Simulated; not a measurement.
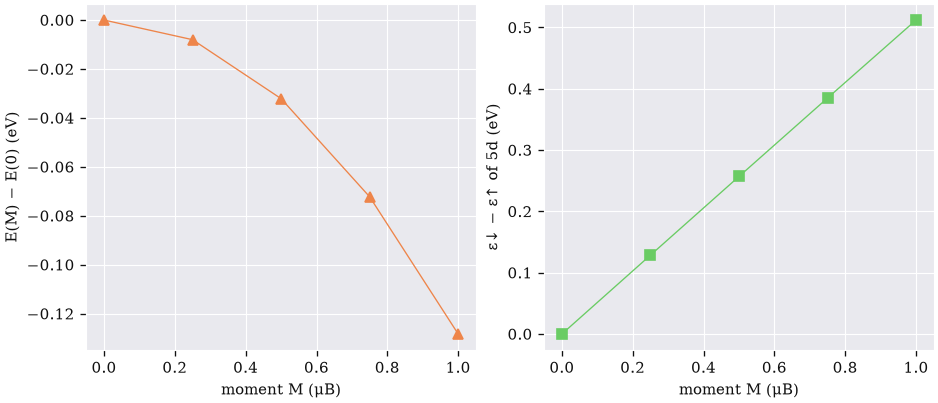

For Lu in [Xe] 4f14 5d1 6s2, the spin moment of the 5d shell is fixed at a series of values. Theory: non-relativistic Kohn-Sham, PBE, spin-polarised, spherical densities, point nucleus (computed with the in-house radial solver). The plot shows the energy and the exchange splitting.

Describe both curves.

The energy falls with the moment, to −0.128 eV at M = 1 μB, the largest moment run; with one electron or hole in the shell the exact energy would hardly depend on M, so most of the fall is the functional's fractional-spin error. A fit E = −I M²/4 gives an exchange integral I of about 0.51 eV, and the exchange splitting grows nearly in proportion to M, to 0.512 eV (0.51 eV per μB).

Run times: 5 timed runs behind this needed 0.21 to 0.22 s of wall time each (median 0.21 s), on one thread (processor not recorded).
